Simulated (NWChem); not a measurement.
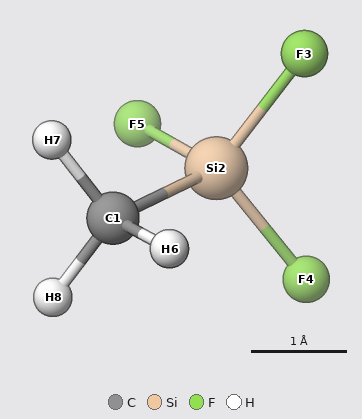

Figure 1. The input geometry (ball-and-stick view, seen at a tilt; atoms are numbered from 1 in the order of the input). Bond lengths as drawn: C–H 1.09 Å, C–Si 1.83 Å and F–Si 1.58 Å.

CH₃F₃Si: energy and gradient calculation (part 1 of 3)

- system: CH₃F₃Si, SMILES C[Si](F)(F)F
- method: revTPSS/6-31G, RKS (NWChem 7.3.0)

The geometry comes from this level: PBE0-D4/def2-TZVP.

The program's output
```
Northwest Computational Chemistry Package (NWChem) 7.3.0
             --------------------------------------------------------

           Job information
           ---------------

    nwchem branch   = 7.3.0
    use scalapack   = T
    input           = test.nw
    prefix          = test.
    data base       = ./test.db
    status          = startup
    nproc           =        1

           Memory information
           ------------------

    heap     =     72089598 doubles =      550.0 Mbytes
    stack    =     72089595 doubles =      550.0 Mbytes
    global   =    144179200 doubles =     1100.0 Mbytes (distinct from heap & stack)
    total    =    288358393 doubles =     2200.0 Mbytes
    verify   = yes
    hardfail = no

           Directory information
           ---------------------

  0 permanent = .
  0 scratch   = .

                                NWChem Input Module
                                -------------------

                                 CH3F3Si gradient
                                 ----------------

 Scaling coordinates for geometry "geometry" by  1.889725989
 (inverse scale =  0.529177249)

 C3  symmetry detected

                             Geometry "geometry" -> ""
                             -------------------------

 Output coordinates in angstroms (scale by  1.889725989 to convert to a.u.)

  No.       Tag          Charge          X              Y              Z
 ---- ---------------- ---------- -------------- -------------- --------------
    1 C                    6.0000     0.00000000     0.00000000     1.79179766
    2 Si                  14.0000     0.00000000     0.00000000    -0.03594821
    3 F                    9.0000     1.45913945     0.14567310    -0.62111266
    4 F                    9.0000    -0.60341312    -1.33648838    -0.62111266
    5 F                    9.0000    -0.85572633     1.19081528    -0.62111266
    6 H                    1.0000     0.59527318    -0.83155537     2.17417693
    7 H                    1.0000     0.42251149     0.93129938     2.17417693
    8 H                    1.0000    -1.01778466    -0.09974401     2.17417693

      Atomic Mass
      -----------

      C                 12.000000
      Si                27.976930
      F                 18.998400
      H                  1.007825

 Effective nuclear repulsion energy (a.u.)     263.8344376695

            Nuclear Dipole moment (a.u.)
            ----------------------------
        X                 Y               Z
 ---------------- ---------------- ----------------
    -0.0000000000     0.0000000000     0.0000000000

      Symmetry information
      --------------------

 Group name             C3
 Group number              5
 Group order               3
 No. of unique centers     4

      Symmetry unique atoms

     1    2    3    6

            XYZ format geometry
            -------------------
     8
 geometry
 C                     0.00000000     0.00000000     1.79179766
 Si                    0.00000000     0.00000000    -0.03594821
 F                     1.45913945     0.14567310    -0.62111266
 F                    -0.60341312    -1.33648838    -0.62111266
 F                    -0.85572633     1.19081528    -0.62111266
 H                     0.59527318    -0.83155537     2.17417693
 H                     0.42251149     0.93129938     2.17417693
 H                    -1.01778466    -0.09974401     2.17417693

 ==============================================================================
                                internuclear distances
 ------------------------------------------------------------------------------
       center one      |      center two      | atomic units |  angstroms
 ------------------------------------------------------------------------------
    2 Si               |   1 C                |     3.45394  |     1.82775
    3 F                |   2 Si               |     2.98357  |     1.57884
    4 F                |   2 Si               |     2.98357  |     1.57884
    5 F                |   2 Si               |     2.98357  |     1.57884
    6 H                |   1 C                |     2.06322  |     1.09181
    7 H                |   1 C                |     2.06322  |     1.09181
    8 H                |   1 C                |     2.06322  |     1.09181
 ------------------------------------------------------------------------------
                         number of included internuclear distances:          7
 ==============================================================================

 ==============================================================================
                                 internuclear angles
 ------------------------------------------------------------------------------
        center 1       |       center 2       |       center 3       |  degrees
 ------------------------------------------------------------------------------
    2 Si               |   1 C                |   6 H                |   110.50
    2 Si               |   1 C                |   7 H                |   110.50
    2 Si               |   1 C                |   8 H                |   110.50
    6 H                |   1 C                |   7 H                |   108.42
    6 H                |   1 C                |   8 H                |   108.42
    7 H                |   1 C                |   8 H                |   108.42
    1 C                |   2 Si               |   3 F                |   111.75
    1 C                |   2 Si               |   4 F                |   111.75
    1 C                |   2 Si               |   5 F                |   111.75
    3 F                |   2 Si               |   4 F                |   107.09
    3 F                |   2 Si               |   5 F                |   107.09
    4 F                |   2 Si               |   5 F                |   107.09
 ------------------------------------------------------------------------------
                            number of included internuclear angles:         12
 ==============================================================================

                      Basis "ao basis" -> "" (cartesian)
                      -----
  [basis functions not shown]

 Summary of "ao basis" -> "" (cartesian)
 ------------------------------------------------------------------------------
       Tag                 Description            Shells   Functions and Types
 ---------------- ------------------------------  ------  ---------------------
 C                           6-31G                   5        9   3s2p
 Si                          6-31G                   7       13   4s3p
 F                           6-31G                   5        9   3s2p
 H                           6-31G                   2        2   2s

                                 NWChem DFT Module
                                 -----------------

                                 CH3F3Si gradient

 Summary of "ao basis" -> "ao basis" (cartesian)
 ------------------------------------------------------------------------------
       Tag                 Description            Shells   Functions and Types
 ---------------- ------------------------------  ------  ---------------------
 C                           6-31G                   5        9   3s2p
 Si                          6-31G                   7       13   4s3p
 F                           6-31G                   5        9   3s2p
 H                           6-31G                   2        2   2s

      Symmetry analysis of basis
      --------------------------

        a          23
        e+         16
        e-         16

  Caching 1-el integrals
  Rotation of axis

            General Information
            -------------------
          SCF calculation type: DFT
          Wavefunction type:  closed shell.
          No. of atoms     :     8
          No. of electrons :    50
           Alpha electrons :    25
            Beta electrons :    25
          Charge           :     0
          Spin multiplicity:     1
          Use of symmetry is: on ; symmetry adaption is: on
          Maximum number of iterations: 100
          AO basis - number of functions:    55
                     number of shells:    33
          Convergence on energy requested:  1.00D-06
          Convergence on density requested:  1.00D-03
          Convergence on gradient requested:  5.00D-04

              XC Information
              --------------
          Using LibXC version      7.1.2
                                    mgga_x_revtpss  1.000
                                    mgga_c_revtpss  1.000

             Grid Information
             ----------------
          Grid used for XC integration:  fine
          Radial quadrature: Mura-Knowles
          Angular quadrature: Lebedev.
          Tag              B.-S. Rad. Rad. Pts. Rad. Cut. Ang. Pts.
          ---              ---------- --------- --------- ---------
          C                   0.70       70           8.0       590
          Si                  1.10      123           8.0       770
          F                   0.50       70          10.0       590
          H                   0.35       60           9.0       590
          Grid pruning is: on
          Number of quadrature shells:   323
          Spatial weights used: Becke

          Convergence Information
          -----------------------
          Convergence aids based upon iterative change in
          total energy or number of iterations.
          Levelshifting, if invoked, occurs when the
          HOMO/LUMO gap drops below (HL_TOL):  1.00D-02
          DIIS, if invoked, will attempt to extrapolate
          using up to (NFOCK): 10 stored Fock matrices.

                    Damping( 0%)  Levelshifting(0.5)       DIIS
                  --------------- ------------------- ---------------
          dE  on:    start            ASAP                start
          dE off:    2 iters        100 iters           100 iters

      Screening Tolerance Information
      -------------------------------
          Density screening/tol_rho:  1.00D-10
          AO Gaussian exp screening on grid/accAOfunc:  14
          CD Gaussian exp screening on grid/accCDfunc:  20
          XC Gaussian exp screening on grid/accXCfunc:  20
          Schwarz screening/accCoul:  1.00D-08

      Superposition of Atomic Density Guess
      -------------------------------------

 Sum of atomic energies:        -626.08925536

      Non-variational initial energy
      ------------------------------

 Total energy =    -627.526885
 1-e energy   =   -1395.067308
 2-e energy   =     503.705985
 HOMO         =      -0.434333
 LUMO         =       0.080137

      Symmetry analysis of molecular orbitals - initial
      -------------------------------------------------

  Numbering of irreducible representations:

     1 a           2 e+          3 e-

  Orbital symmetries:

     1 a           2 a           3 e+          4 e+          5 a
     6 a           7 e+          8 e+          9 a          10 a
    11 e+         12 e+         13 a          14 a          15 e+
    16 e+         17 a          18 e+         19 e+         20 e+
    21 e+         22 a          23 e+         24 e+         25 a
    26 a          27 e+         28 e+         29 a          30 e+
    31 e+         32 a          33 a          34 a          35 e+

   Time after variat. SCF:      0.1
   Time prior to 1st pass:      0.1

 Grid_pts file          = ./test.gridpts.0
 Record size in doubles =  12289        No. of grid_pts per rec  =   3070
 Max. records in memory =     91        Max. recs in file   = *********

           Memory utilization after 1st SCF pass:
           Heap Space remaining (MW):       37.41            37413670
          Stack Space remaining (MW):       72.09            72089068

   convergence    iter        energy       DeltaE   RMS-Dens  Diis-err    time
 ---------------- ----- ----------------- --------- --------- ---------  ------
 d= 0,ls=0.0,diis     1   -628.6271582622 -8.92D+02  3.77D-02  9.22D-01     0.5
 d= 0,ls=0.0,diis     2   -628.5174702628  1.10D-01  1.85D-02  2.71D+00     0.8
 d= 0,ls=0.0,diis     3   -628.7521943170 -2.35D-01  2.41D-03  8.16D-03     1.2
 d= 0,ls=0.0,diis     4   -628.7526851153 -4.91D-04  9.36D-04  4.23D-03     1.6
 d= 0,ls=0.0,diis     5   -628.7532575360 -5.72D-04  2.28D-04  1.84D-04     2.0
  Resetting Diis
 d= 0,ls=0.0,diis     6   -628.7532841308 -2.66D-05  2.61D-05  9.95D-07     2.3
 d= 0,ls=0.0,diis     7   -628.7532843099 -1.79D-07  4.55D-06  1.60D-08     2.7

         Total DFT energy =     -628.753284309950
      One electron energy =    -1396.171011688080
           Coulomb energy =      562.440507981502
    Exchange-Corr. energy =      -58.857218272911
 Nuclear repulsion energy =      263.834437669541

 Numeric. integr. density =       50.000000440912

     Total iterative time =      2.6s

                  Occupations of the irreducible representations
                  ----------------------------------------------

                     irrep           alpha         beta
                     --------     --------     --------
                     a                11.0         11.0
                     e+               14.0         14.0
                     e-                0.0          0.0

                       DFT Final Molecular Orbital Analysis
                       ------------------------------------

 Vector    1  Occ=2.000000D+00  E=-6.586611D+01  Symmetry=a
              MO Center=  6.3D-20,  2.9D-20, -3.6D-02, r^2= 4.7D-03
   Bfn.  Coefficient  Atom+Function         Bfn.  Coefficient  Atom+Function
  ----- ------------  ---------------      ----- ------------  ---------------
    10      0.997225  2 Si s

 Vector    2  Occ=2.000000D+00  E=-2.447479D+01  Symmetry=a
              MO Center= -1.7D-16, -2.0D-16, -6.2D-01, r^2= 2.2D+00
   Bfn.  Coefficient  Atom+Function         Bfn.  Coefficient  Atom+Function
  ----- ------------  ---------------      ----- ------------  ---------------
    23      0.574596  3 F  s                 32      0.574596  4 F  s
    41      0.574596  5 F  s

 Vector    3  Occ=2.000000D+00  E=-2.447474D+01  Symmetry=e+
              MO Center= -7.3D-01,  8.6D-02, -6.2D-01, r^2= 1.6D+00
   Bfn.  Coefficient  Atom+Function         Bfn.  Coefficient  Atom+Function
  ----- ------------  ---------------      ----- ------------  ---------------
    41      0.743532  5 F  s                 32     -0.655618  4 F  s
    23     -0.087914  3 F  s

 Vector    4  Occ=2.000000D+00  E=-2.447474D+01  Symmetry=e+
              MO Center=  7.3D-01, -8.6D-02, -6.2D-01, r^2= 1.6D+00
   Bfn.  Coefficient  Atom+Function         Bfn.  Coefficient  Atom+Function
  ----- ------------  ---------------      ----- ------------  ---------------
    23      0.807800  3 F  s                 32     -0.480036  4 F  s
    41     -0.327764  5 F  s

 Vector    5  Occ=2.000000D+00  E=-1.004827D+01  Symmetry=a
              MO Center= -1.9D-18,  3.1D-18,  1.8D+00, r^2= 2.8D-02
   Bfn.  Coefficient  Atom+Function         Bfn.  Coefficient  Atom+Function
  ----- ------------  ---------------      ----- ------------  ---------------
     1      0.995590  1 C  s                  2      0.033445  1 C  s

 Vector    6  Occ=2.000000D+00  E=-5.277484D+00  Symmetry=a
              MO Center=  1.3D-17, -1.6D-18, -3.9D-02, r^2= 1.1D-01
   Bfn.  Coefficient  Atom+Function         Bfn.  Coefficient  Atom+Function
  ----- ------------  ---------------      ----- ------------  ---------------
    11      1.026821  2 Si s                 10     -0.268190  2 Si s
    15      0.035722  2 Si s
```

Run time: the NWChem run behind this (8 atoms in its input) took 4.8 s (wall time) on one thread of Intel Xeon Platinum 8581C (Emerald Rapids). Launch command: `nwchem test.nw > test.out`. The host was shared with other jobs, which can slow a run.
